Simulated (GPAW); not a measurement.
**A Au chain with one Cl atom in line: transmission at several levels**

Aim: T(E), conductance and thermopower of a Au chain with one Cl atom in line, and what cheaper settings cost in accuracy.

Main program and level: GPAW 26.7.0; GPAW LCAO, PAW setups; Landauer transmission from Green's functions with principal layers (ASE), zero bias.

### Step 1. Starting point

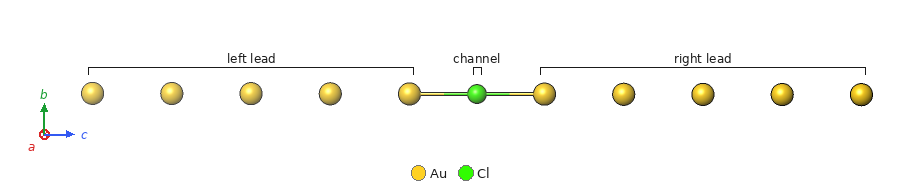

Start, viewed from the side, with the c axis across the page; gold yellow, chlorine green.

The cell holds 11 atoms: 10 Au and 1 Cl. Its edges and angles: a = 9.000 Å, b = 9.000 Å, c = 27.828 Å, α = 90.0°, β = 90.0°, γ = 90.0°. Regions: left lead, 5 atoms (5 Au); channel, 1 atom (1 Cl); right lead, 5 atoms (5 Au). Vacuum lies along a and b. The structure is stacked along c, and the current runs across the ab planes.

### Step 2. GPAW, dzp

The script solves lead and junction separately, takes H and S in the orbital basis, and joins semi-infinite leads through their self-energies; the dzp basis is the working standard.

run.py

```python
import json
import numpy as np
from ase import Atoms
from ase.transport.calculators import TransportCalculator
from gpaw import GPAW, FermiDirac
from gpaw.lcao.tools import get_lcao_hamiltonian
from scipy.linalg import eigh

# The junction with lead layers at both ends, along the third cell vector
device = Atoms(
    ['Au', 'Au', 'Au', 'Au', 'Au', 'Cl', 'Au', 'Au', 'Au', 'Au', 'Au'],
    positions=[
        [4.50000, 4.50000, 1.30000],
        [4.50000, 4.50000, 3.90000],
        [4.50000, 4.50000, 6.50000],
        [4.50000, 4.50000, 9.10000],
        [4.50000, 4.50000, 11.70000],
        [4.50000, 4.50000, 13.91420],
        [4.50000, 4.50000, 16.12840],
        [4.50000, 4.50000, 18.72840],
        [4.50000, 4.50000, 21.32840],
        [4.50000, 4.50000, 23.92840],
        [4.50000, 4.50000, 26.52840]],
    cell=[[9.0, 0.0, 0.0], [0.0, 9.0, 0.0], [0.0, 0.0, 27.8284]],
    pbc=True)

# One principal layer of the lead: the first 3 atoms of the device
lead = Atoms(
    ['Au', 'Au', 'Au'],
    positions=[
        [4.50000, 4.50000, 1.30000],
        [4.50000, 4.50000, 3.90000],
        [4.50000, 4.50000, 6.50000]],
    cell=[[9.0, 0.0, 0.0], [0.0, 9.0, 0.0], [0.0, 0.0, 7.8]],
    pbc=True)

settings = dict(mode='lcao', basis='dzp', xc='PBE', h=0.2,
                occupations=FermiDirac(0.1), maxiter=250,
                mixer=dict(beta=0.1, nmaxold=8, weight=100.0),
                convergence=dict(density=0.0001))
energies = np.arange(-2, 2 + 1e-9, 0.05)
eta = 0.0001
n1, n2 = 1, 1
# k and -k transmit alike, so half of the mesh across the current serves
mesh = [(i, j) for i in range(n1) for j in range(n2) if (i, j) <= (-i % n1, -j % n2)]
weights = np.array([1 if (i, j) == (-i % n1, -j % n2) else 2 for i, j in mesh]) / (n1 * n2)


def ground_state(atoms, size, txt):
    atoms.calc = GPAW(kpts={'size': size, 'gamma': True}, symmetry={'tolerance': 1e-3}, txt=txt, **settings)
    atoms.get_potential_energy()
    return atoms.calc.get_fermi_level()


def blocks(atoms, fermi, points, nz, cells):
    """H - E_F S and S between cell 0 and the cells above it, at each point across the current."""
    kz = np.arange(nz) / nz
    calc = atoms.calc.fixed_density(kpts=[(*k, z) for k in points for z in kz], symmetry='off', txt=None)
    H, S = get_lcao_hamiltonian(calc)
    H = (H - fermi * S).reshape(len(H), len(points), nz, *S.shape[1:])
    S = S.reshape(H.shape[1:])
    phases = [np.exp(-2j * np.pi * kz * R) / nz for R in cells]
    return [(np.einsum('skzij,z->ksij', H, p), np.einsum('kzij,z->kij', S, p)) for p in phases]


def pair(a, b):
    return np.block([[a, b], [b.T.conj(), a]])


def count_channels(h, s, cells, nk=240):
    """Half the number of times that the lead's bands cross each energy, unfolded to its shortest repeat."""
    b = len(h) // cells
    bands = []
    for k in (np.arange(nk + 1) + 0.5) / nk:
        hk, sk = h[:b, :b].copy(), s[:b, :b].copy()
        for R in range(1, cells):
            phase, block = np.exp(2j * np.pi * k * R), slice(R * b, (R + 1) * b)
            hk += h[:b, block] * phase + (h[:b, block] * phase).T.conj()
            sk += s[:b, block] * phase + (s[:b, block] * phase).T.conj()
        bands.append(eigh(hk, sk, eigvals_only=True))
    below = np.array(bands)[:, :, None] < energies
    return (below[1:] != below[:-1]).sum((0, 1)) / 2


fermi_lead = ground_state(lead, (1, 1, 15), 'lead.txt')
fermi_device = ground_state(device, (1, 1, 3), 'device.txt')
T, channels, eigen, tail, misfit, shifts = [], [], [], 0.0, 0.0, []
for first in range(0, len(mesh), 918):
    points = [(i / n1, j / n2) for i, j in mesh[first:first + 918]]
    (H0k, S0k), (H1k, S1k), (H2k, _) = blocks(lead, fermi_lead, points, 5, range(3))
    [(Hk, Sk)] = blocks(device, fermi_device, points, 2, [0])
    tail = max(tail, abs(H2k).max())
    for H0, S0, H1, S1, H, S in zip(H0k, S0k, H1k, S1k, Hk, Sk):
        n = len(S0)
        # Shift the lead onto the potential of the device's first layer
        shift = ((H[:, 0, 0] - H0[:, 0, 0]) / S0[0, 0]).real.mean()
        shifts.append(shift)
        misfit = max(misfit, abs(H[:, :n, :n] - H0 - shift * S0).max())
        Tk, Ck, Ek = [], [], []
        for s in range(len(H)):
            t = s % len(H0)  # a lead without moments serves both spins
            h1, s1 = pair(H0[t] + shift * S0, H1[t] + shift * S1), pair(S0, S1)
            leads = dict(h1=h1, s1=s1, energies=energies, eta=eta, eta1=eta, eta2=eta)
            calc = TransportCalculator(h=H[s], s=S, eigenchannels=3, **leads)
            Tk.append(calc.get_transmission())
            Ek.append(np.sort(calc.eigenchannels_ne, axis=0)[::-1])
            Ck.append(count_channels(h1, s1, 6))
        T.append(Tk)
        channels.append(Ck)
        eigen.append(Ek)
T, channels = np.array(T), np.array(channels)
mean, open_channels = np.einsum('kse,k->se', T, weights), np.einsum('kse,k->se', channels, weights)

print(f'basis functions: device {len(S)}, principal layer {n}')
print(f'Fermi level: lead {fermi_lead:.4f} eV, device {fermi_device:.4f} eV; lead shifted by {np.mean(shifts):.4f} eV')
print(f'largest coupling past the next layer {tail:.2e} eV, largest misfit of the first layer {misfit:.3f} eV')
print('  E-E_F (eV)   ' + 'T (one spin)  channels')
for e, t, c in zip(energies, mean.T, open_channels.T):
    print(f'{e:10.3f}  ', *[f'{x:11.4e}' for x in t], *[f'{x:9.4f}' for x in c])

kT = 8.617333e-5 * 77
fine = np.linspace(energies[0], energies[-1], 4001)
both = np.exp(np.interp(fine, energies, np.log(np.maximum(mean.sum(0) * 2 / len(mean), 1e-30))))
fermi = lambda mu: 1 / (1 + np.exp(np.clip((fine - mu) / kT, -200, 200)))
slope = fermi(0) * (1 - fermi(0)) / kT
G = np.trapezoid(both * slope, fine) / 2
seebeck = -np.trapezoid(both * slope * fine, fine) / (2 * G * 77) * 1e6
print(f'conductance at 77 K: {G:.5g} G0 a cell; thermopower {seebeck:.4g} uV/K')
bias = [0.1, 0.2, 0.5, 1.0, 1.5, 2.0]
current = [38.74 * np.trapezoid(both * (fermi(V / 2) - fermi(-V / 2)), fine) for V in bias]
for V, I in zip(bias, current):
    print(f'current from the zero-bias T(E) at {V} V: {I:.5g} uA')
zero = abs(energies).argmin()
json.dump(dict(energies=energies.tolist(), T=mean.tolist(), channels=open_channels.tolist(), G=G, seebeck=seebeck,
               bias=bias, current=current, tail=tail, misfit=misfit, shift=np.mean(shifts), n_device=len(S), n_lead=n,
               fermi=[fermi_lead, fermi_device], energy=device.get_potential_energy(),
               moments=device.get_magnetic_moments().tolist(), mesh=mesh, weights=weights.tolist(),
               T_k=T[:, :, zero].tolist(), eigen=np.array(eigen[0]).tolist()), open('result.json', 'w'))
```

Run with:

```
$ OMP_NUM_THREADS=1 OPENBLAS_NUM_THREADS=1 python run.py
```

The log of the run:

```text
basis functions: device 163, principal layer 45
Fermi level: lead -4.6464 eV, device -4.6051 eV; lead shifted by -0.0183 eV
largest coupling past the next layer 2.46e-07 eV, largest misfit of the first layer 0.068 eV
  E-E_F (eV)   T (one spin)  [channel counts left out]
    -2.000    2.2690e+00
    -1.950    2.2467e+00
    -1.900    2.2373e+00
    -1.850    2.2405e+00
    -1.800    2.2559e+00
    -1.750    2.2826e+00
    -1.700    2.3194e+00
    -1.650    2.3648e+00
    -1.600    2.4164e+00
    -1.550    2.4718e+00
    -1.500    2.5277e+00
    -1.450    2.5809e+00
    -1.400    2.6288e+00
    -1.350    2.6706e+00
    -1.300    2.7098e+00
    -1.250    2.7628e+00
[...]
1.650    4.5347e-01
     1.700    4.5691e-01
     1.750    4.6045e-01
     1.800    4.6410e-01
     1.850    4.6785e-01
     1.900    4.7170e-01
     1.950    4.7565e-01
     2.000    4.7969e-01
conductance at 77 K: 0.53967 G0 a cell; thermopower 2.103 uV/K
current from the zero-bias T(E) at 0.1 V: 4.1906 uA
current from the zero-bias T(E) at 0.2 V: 8.49 uA
current from the zero-bias T(E) at 0.5 V: 39.855 uA
current from the zero-bias T(E) at 1.0 V: 100.17 uA
current from the zero-bias T(E) at 1.5 V: 151.54 uA
current from the zero-bias T(E) at 2.0 V: 201.36 uA
```

Run time: 51 s. Hardware: 1 thread of Arm Neoverse N1, shared host; peak memory 0.92 GiB.

Numbers from this step:

* conductance: 0.5397 G₀
* thermopower: 2.103 μV/K
* largest coupling past the next principal layer: 2.46e-7 eV
* largest misfit of the first principal layer: 0.06796 eV
* shift that aligns the lead: -0.01825 eV
* basis functions of the junction: 163
* basis functions of a principal layer: 45
* transmission at the Fermi level (one spin): 0.5392

One spin. The transmission, zone mean by energy, zero at the Fermi level:

| energy (eV) | transmission, zone mean |
| --- | --- |
| -2.000 | 2.27 |
| -1.800 | 2.26 |
| -1.600 | 2.42 |
| -1.400 | 2.63 |
| -1.200 | 2.85 |
| -1.000 | 2.26 |
| -0.800 | 2.11 |
| -0.600 | 2.25 |
| -0.400 | 2.68 |
| -0.300 | 2.78 |
| -0.200 | 2.70 |
| 0.000 | 0.539 |
| 0.200 | 0.460 |
| 0.400 | 0.428 |
| 0.600 | 0.417 |
| 0.800 | 0.384 |
| 1.000 | 0.421 |
| 1.200 | 0.428 |
| 1.400 | 0.438 |
| 1.600 | 0.450 |
| 1.800 | 0.464 |
| 2.000 | 0.480 |

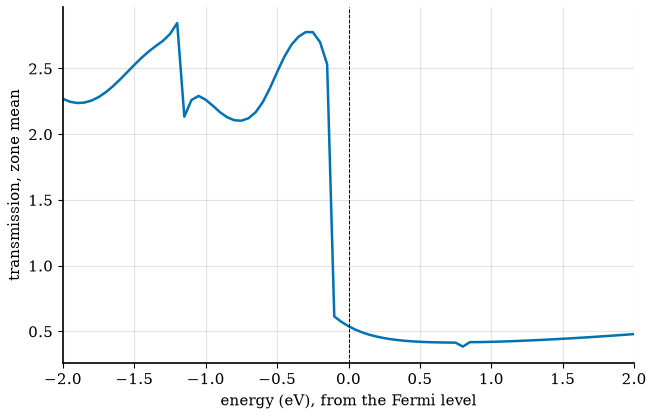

Transmission, zone mean against energy.

Not self-consistent under bias; the bias window is split evenly. The current through one cell, from the zero-bias transmission by bias:

| bias (V) | current through one cell, from the zero-bias transmission (μA) |
| --- | --- |
| 0.100 | 4.19 |
| 0.200 | 8.49 |
| 0.500 | 39.9 |
| 1.000 | 100 |
| 1.500 | 152 |
| 2.000 | 201 |

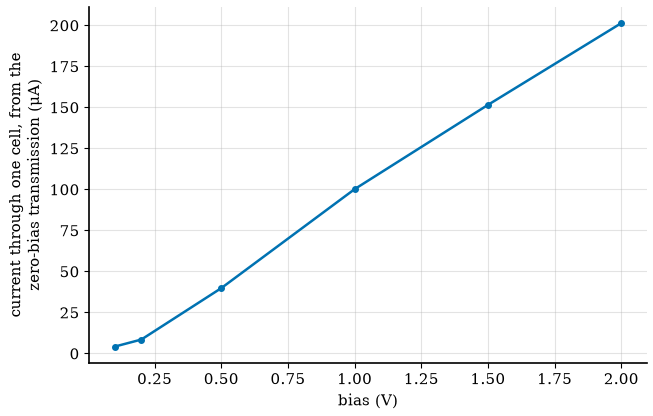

Current through one cell, from the zero-bias transmission, plotted against bias.

Transmission of the three most open eigenchannels against energy, zero at the Fermi level:

| energy (eV) | channel 1 | channel 2 | channel 3 |
| --- | --- | --- | --- |
| -2.000 | 0.977 | 0.646 | 0.646 |
| -1.800 | 0.998 | 0.629 | 0.629 |
| -1.600 | 0.990 | 0.713 | 0.713 |
| -1.400 | 0.946 | 0.842 | 0.842 |
| -1.200 | 0.991 | 0.927 | 0.927 |
| -1.000 | 0.945 | 0.945 | 0.368 |
| -0.800 | 0.921 | 0.921 | 0.262 |
| -0.600 | 0.899 | 0.899 | 0.446 |
| -0.400 | 0.945 | 0.945 | 0.789 |
| -0.200 | 0.989 | 0.989 | 0.723 |
| 0.000 | 0.539 | 1.2e-10 | 1.2e-10 |
| 0.200 | 0.460 | 0 | 0 |
| 0.400 | 0.428 | 0 | 0 |
| 0.600 | 0.417 | 0 | 0 |
| 0.800 | 0.384 | 0 | 0 |
| 1.000 | 0.421 | 0 | 0 |
| 1.200 | 0.428 | 0 | 0 |
| 1.400 | 0.438 | 0 | 0 |
| 1.600 | 0.450 | 0 | 0 |
| 1.800 | 0.464 | 0 | 0 |
| 2.000 | 0.480 | 0 | 0 |

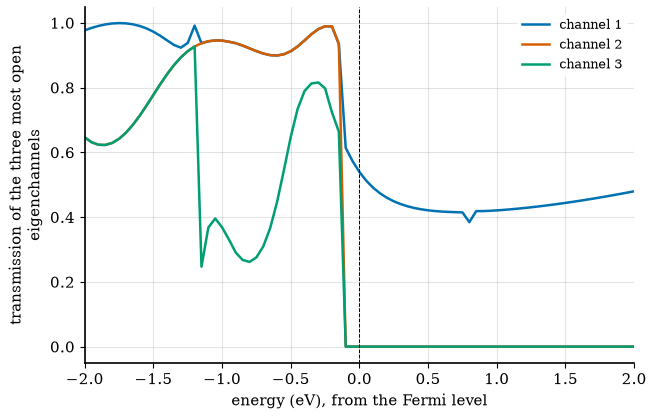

Transmission of the three most open eigenchannels against energy.

Couplings past the next layer reach 2.5e-7 eV, small enough to drop; the matrix elements of the cell's first layer differ from the bulk lead's by up to 0.068 eV. That layer keeps its own values in the calculation, and only beyond it is the lead taken as perfect. The Fermi levels of lead and junction count from different zeros of potential, one for each periodic cell; with both set to zero, the small remaining shift is what aligns them. Without spin-orbit coupling, which is large for these atoms, channel counts and T are those of the scalar-relativistic bands. By hand: G = 0.5397 × 77.48 μS = 41.8 μS, a resistance of 23.9 kΩ; at 0.1 V a linear junction would pass 4.18 μA, and the integral over the bias window gives 4.19 μA. Mott's formula, S = -(π²/3)(k_B²T/e) d ln T/dE, has the prefactor 1.88 μV/K·eV at 77 K; T = 0.5727 at -0.05 eV and 0.5122 at 0.05 eV give a slope of -1.12 per eV and S = 2.10 μV/K, beside 2.10 μV/K from the thermal integral, which interpolates the same grid.

### Step 3. GPAW, szp: basis = "szp(dzp)"

One radial function a shell plus polarisation makes the matrices smaller; the question is what that costs.

Edit run.py of step 2 so:

```diff
@@ -36,3 +36,3 @@
 
-settings = dict(mode='lcao', basis='dzp', xc='PBE', h=0.2,
+settings = dict(mode='lcao', basis='szp(dzp)', xc='PBE', h=0.2,
                 occupations=FermiDirac(0.1), maxiter=250,
```

The log of the run:

```text
basis functions: device 99, principal layer 27
Fermi level: lead -4.4852 eV, device -4.4332 eV; lead shifted by -0.0168 eV
largest coupling past the next layer 2.47e-07 eV, largest misfit of the first layer 0.058 eV
  E-E_F (eV)   T (one spin)  [channel counts left out]
    -2.000    1.9748e+00
    -1.950    1.9686e+00
    -1.900    1.9697e+00
    -1.850    1.9780e+00
    -1.800    1.9931e+00
    -1.750    2.0147e+00
    -1.700    2.0424e+00
    -1.650    2.0755e+00
    -1.600    2.1133e+00
    -1.550    2.1554e+00
    -1.500    2.2020e+00
    -1.450    2.2560e+00
    -1.400    2.3282e+00
    -1.350    2.4556e+00
    -1.300    2.6178e+00
    -1.250    1.7624e+00
[...]
1.650    5.5571e-01
     1.700    5.6050e-01
     1.750    5.6536e-01
     1.800    5.7026e-01
     1.850    5.7522e-01
     1.900    5.8022e-01
     1.950    5.8527e-01
     2.000    5.9035e-01
conductance at 77 K: 0.56994 G0 a cell; thermopower 1.782 uV/K
current from the zero-bias T(E) at 0.1 V: 4.474 uA
current from the zero-bias T(E) at 0.2 V: 11.32 uA
current from the zero-bias T(E) at 0.5 V: 47.514 uA
current from the zero-bias T(E) at 1.0 V: 109.97 uA
current from the zero-bias T(E) at 1.5 V: 164.78 uA
current from the zero-bias T(E) at 2.0 V: 215.64 uA
```

Elapsed: 42 s, on 1 thread; peak memory 0.91 GiB.

This step gave:

```
conductance                                    : 0.5699 G₀
largest coupling past the next principal layer : 2.47e-7 eV
largest misfit of the first principal layer    : 0.05790 eV
shift that aligns the lead                     : -0.01679 eV
basis functions of the junction                : 99
basis functions of a principal layer           : 27
transmission at the Fermi level (one spin)     : 0.5694
```

One spin. The transmission, zone mean by energy, zero at the Fermi level:

| energy (eV) | transmission, zone mean |
| --- | --- |
| -2.0000 | 1.97 |
| -1.7500 | 2.01 |
| -1.5000 | 2.20 |
| -1.3000 | 2.62 |
| -1.2500 | 1.76 |
| -1.0000 | 2.13 |
| -0.7500 | 2.17 |
| -0.5000 | 2.58 |
| -0.2500 | 2.81 |
| 0.0000 | 0.569 |
| 0.2500 | 0.497 |
| 0.5000 | 0.482 |
| 0.7500 | 0.487 |
| 1.0000 | 0.501 |
| 1.2500 | 0.520 |
| 1.5000 | 0.542 |
| 1.7500 | 0.565 |
| 2.0000 | 0.590 |

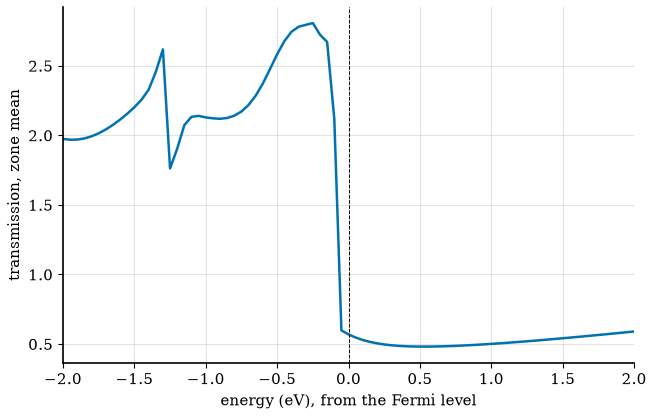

Transmission, zone mean against energy.

Not self-consistent under bias; the bias window is split evenly. The current through one cell, from the zero-bias transmission by bias:

| bias (V) | current through one cell, from the zero-bias transmission (μA) |
| --- | --- |
| 0.100 | 4.47 |
| 0.200 | 11.3 |
| 0.500 | 47.5 |
| 1.000 | 110 |
| 1.500 | 165 |
| 2.000 | 216 |

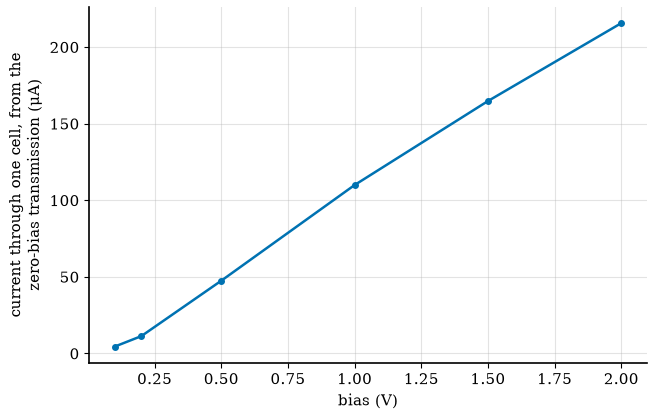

Current through one cell, from the zero-bias transmission, plotted against bias.

The transmission of the three most open eigenchannels by energy, zero at the Fermi level:

| energy (eV) | channel 1 | channel 2 | channel 3 |
| --- | --- | --- | --- |
| -2.000 | 0.999 | 0.488 | 0.488 |
| -1.800 | 0.983 | 0.505 | 0.505 |
| -1.600 | 0.910 | 0.602 | 0.602 |
| -1.400 | 0.828 | 0.750 | 0.750 |
| -1.200 | 0.876 | 0.876 | 0.147 |
| -1.000 | 0.932 | 0.932 | 0.263 |
| -0.800 | 0.943 | 0.943 | 0.253 |
| -0.600 | 0.950 | 0.950 | 0.472 |
| -0.400 | 0.986 | 0.986 | 0.772 |
| -0.200 | 0.994 | 0.994 | 0.737 |
| 0.000 | 0.569 | 4.9e-10 | 4.9e-10 |
| 0.200 | 0.505 | 0 | 0 |
| 0.400 | 0.484 | 0 | 0 |
| 0.600 | 0.482 | 0 | 0 |
| 0.800 | 0.490 | 0 | 0 |
| 1.000 | 0.501 | 0 | 0 |
| 1.200 | 0.516 | 0 | 0 |
| 1.400 | 0.533 | 0 | 0 |
| 1.600 | 0.551 | 0 | 0 |
| 1.800 | 0.570 | 0 | 0 |
| 2.000 | 0.590 | 0 | 0 |

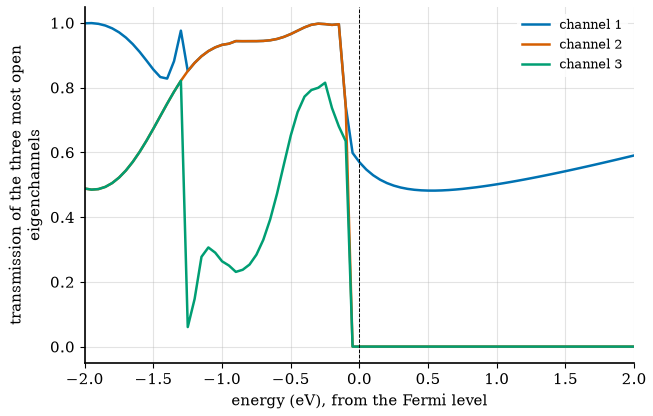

Transmission of the three most open eigenchannels, plotted against energy.

The conductance, 0.570 G₀, lies 5.6 % above that of the dzp run.

### Step 4. GPAW, sz: basis = "sz(dzp)"

The minimal basis is the cheapest rung: no second zeta and no polarisation.

Edit run.py of step 3 so:

```diff
@@ -36,3 +36,3 @@
 
-settings = dict(mode='lcao', basis='szp(dzp)', xc='PBE', h=0.2,
+settings = dict(mode='lcao', basis='sz(dzp)', xc='PBE', h=0.2,
                 occupations=FermiDirac(0.1), maxiter=250,
```

The log of the run:

```text
basis functions: device 64, principal layer 18
Fermi level: lead -4.4268 eV, device -4.3506 eV; lead shifted by -0.0266 eV
largest coupling past the next layer 2.47e-07 eV, largest misfit of the first layer 0.058 eV
  E-E_F (eV)   T (one spin)  [channel counts left out]
    -2.000    2.1224e+00
    -1.950    2.1278e+00
    -1.900    2.1381e+00
[...]
1.950    6.1052e-01
     2.000    6.1677e-01
conductance at 77 K: 0.55248 G0 a cell; thermopower 1.408 uV/K
current from the zero-bias T(E) at 0.1 V: 4.2935 uA
current from the zero-bias T(E) at 0.2 V: 8.8818 uA
current from the zero-bias T(E) at 0.5 V: 40.998 uA
current from the zero-bias T(E) at 1.0 V: 103.23 uA
current from the zero-bias T(E) at 1.5 V: 159.52 uA
current from the zero-bias T(E) at 2.0 V: 212.09 uA
```

The job ended after 39 s (1 thread; peak memory 0.88 GiB).

This step gave:

* conductance: 0.5525 G₀
* largest misfit of the first principal layer: 0.05755 eV
* shift that aligns the lead: -0.02658 eV
* basis functions of the junction: 64
* basis functions of a principal layer: 18
* transmission at the Fermi level (one spin): 0.5520

The conductance, 0.552 G₀, lies 2.4 % above that of the dzp run.

(Part 1 of 2 ends here.)

[Logs are printed without paths, hosts, clocks, repeated set-up lines and the standing remarks that a program may print on its own settings, such as how far it seeks lower states.]

[Hosts, paths, dates, database ids (printed as entryN), source tags and the programs' standing remarks are cut or masked in the printed files.]
